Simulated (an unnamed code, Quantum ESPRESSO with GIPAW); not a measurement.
# The ³¹P spectrum of Na₃Li₅P₈H₄O₂₆ glass and what it is made of

Hydrous phosphate glass of composition Na₃Li₅P₈H₄O₂₆, as a cell of 46 atoms that classical molecular dynamics quenched from the melt and PBE-D3(BJ) relaxed. Before the relaxation alkali ions were replaced by H on the nearest oxygen. GIPAW shieldings (PBE, Quantum ESPRESSO) of its 8 P atoms became shifts by a line fitted to 6 measured values of crystals (zero: 85 % H₃PO₄ in water), with a scatter of 0.9 ppm. The spectrum is drawn for fast spinning at 18.8 T, each atom's line broadened by 4 ppm. The legend counts the atoms of each kind, Qⁿ having n bridging oxygens.

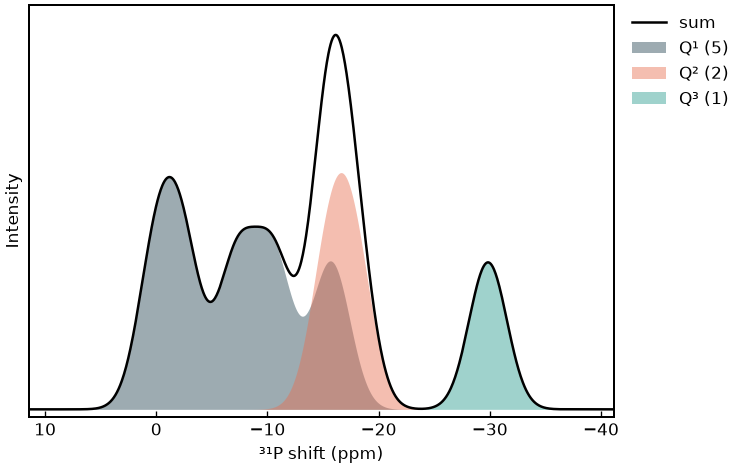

On average the isotropic shift is −7.2 ppm for Q¹, −16.6 ppm for Q² and −29.8 ppm for Q³ (one atom). Each atom has its own shift. A real glass has so many that they merge into a smooth band; with 8 atoms single humps mean little. The cell is small and was cooled many orders of magnitude faster than a real melt, so the shares of the kinds of atom aren't those of the real glass; how the kinds differ is what it shows.

Unless a measurement is named, the values are calculated.

Wall times in the study that this comes from, which may hold more runs than are used here (Na3Li5P8H4O26, 46 atoms), on shared hosts:

| program | run | level | k-mesh | cutoff | hardware | wall time |
| --- | --- | --- | --- | --- | --- | --- |
| unnamed code | cell relaxation | PBE-D3(BJ) | 2×2×2 | 420 eV | 4 threads of Arm Neoverse V2 | 18 min |
| unnamed code | SCF and fields at the nuclei | PBE | 2×2×2 | 420 eV | 4 threads of Arm Neoverse V2 | 22 s |

Each time is that of one step. Some steps read the files of earlier runs, which need not all be listed here.

[This study's Quantum ESPRESSO runs used a patched development version (8.0dev).]
